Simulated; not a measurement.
## Electronic structure of Gd2Ge2Rh in real space

```xyz
20
Lattice="10.6903 0.0000 0.0000 0.0000 4.4006 0.0000 -4.7150 0.0000 9.3992" Properties=species:S:1:pos:R:3 pbc="T T T"
Gd    1.4671    0.0028    1.0821
Gd    6.8122    2.2031    1.0821
Gd   -0.8321    2.2031    8.3175
Gd    4.5131    0.0028    8.3175
Ge    1.6793    0.0033    4.1608
Ge    7.0245    2.2036    4.1608
Ge   -1.0436    2.2026    5.2388
Ge    4.3016    0.0022    5.2388
Ge    4.6079    0.0026    1.1121
Ge    9.9531    2.2029    1.1121
Ge   -3.9729    2.2033    8.2870
Ge    1.3723    0.0030    8.2870
Rh   -0.1748    0.0018    6.1744
Rh    5.1704    2.2021    6.1744
Rh    0.8096    2.2040    3.2248
Rh    6.1547    0.0037    3.2248
Gd   -1.4708    0.0025    3.1156
Gd    3.8744    2.2028    3.1156
Gd    2.1061    2.2031    6.2839
Gd    7.4513    0.0028    6.2839
```

Space group C2/m; built by placing these elements on a known structure type; computed pressure about −3 GPa in this cell; Hubbard U of 6.73 eV on Gd f only; spin-polarised.

Computed with an electronic-structure code, DFT, PAW plane waves, PBE+U.

In a PAW calculation such maps are meaningful between the atoms, not at the nuclei.

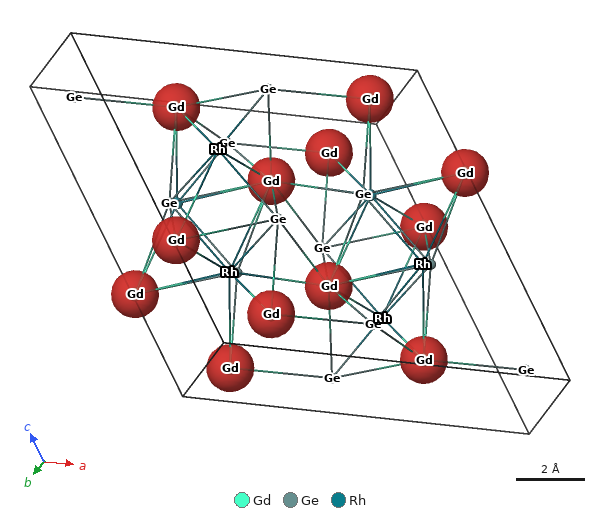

Figure 1. Isosurfaces of the spin density (up minus down) at +1 (red) and −1 e/Å³ (blue), seen at an oblique angle. Sticks mark near contacts.

Question: Describe the spin distribution.

Answer: The largest spin moments sit on Gd: +7.1 μB (×8) in one cell of 20 atoms, with smaller moments on Ge (up to −0.05 μB) and Rh (up to −0.10 μB): parallel moments (a ferromagnetic arrangement) in this solution. The cell of the calculation (10 atoms) carries 28.8 μB of net spin moment. Only one sign reaches the isovalue.

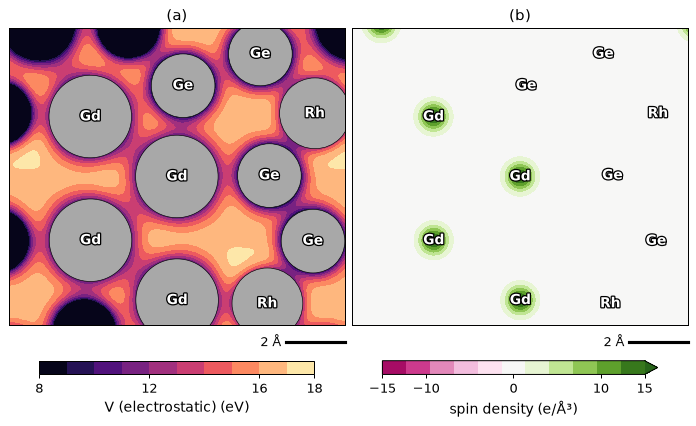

Figure 2. (a) electrostatic potential (local pseudopotential plus Hartree) felt by an electron; (b) magnetisation density (up minus down) on the (010) plane of the conventional cell. Grey discs cover the atomic cores in the potential map.

Question: What does the map show?

Answer:
- The plane passes through Gd, Ge and Rh nuclei.
- Outside the cores the potential energy rises away from the atoms and is highest about 1.9 Å from the nearest atoms; its zero is arbitrary.

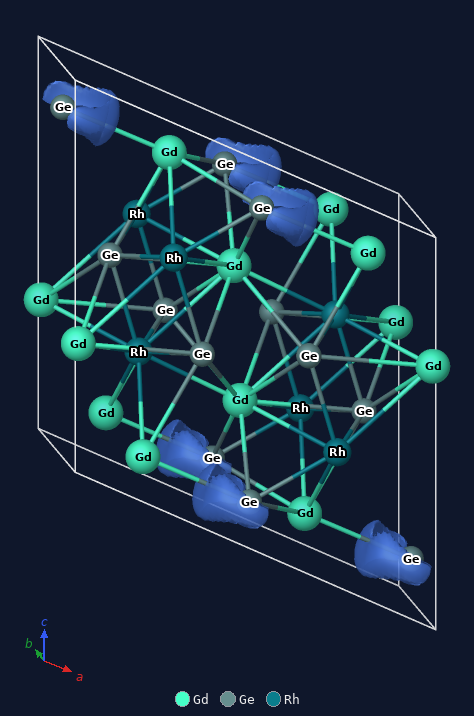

Figure 3. Isosurface of the electron localisation function at 0.65 (blue), seen slightly off an axis. Only the valence region is drawn (cores and ρ < 0.01 e/Å³ removed). Sticks mark near contacts.

Question: Where are the electrons localised?

Answer: At this value the surface marks out four lobes of the valence shell of Ge pointing towards Gd (polar bonds), counted in one cell of 20 atoms. Any copies at cell faces, edges or corners count once. Profiles from the grid: Ge–Rh (2.54 Å): the ELF is about 0.35 at the midpoint. Ge–Ge (2.67 Å): the ELF reaches about 0.60 near the midpoint.

Cost: the run behind this (10 atoms in its input) took 33 min of wall time on 2 threads of Arm Neoverse V1, with a peak memory of 2.8 GiB. Launch command: `dft run input.yaml --threads 2 --pin off --max-ram 4096MiB --backend cpu --events-out ev --progress --plain --runs-dir out`. The host was shared, and the program was a development build.
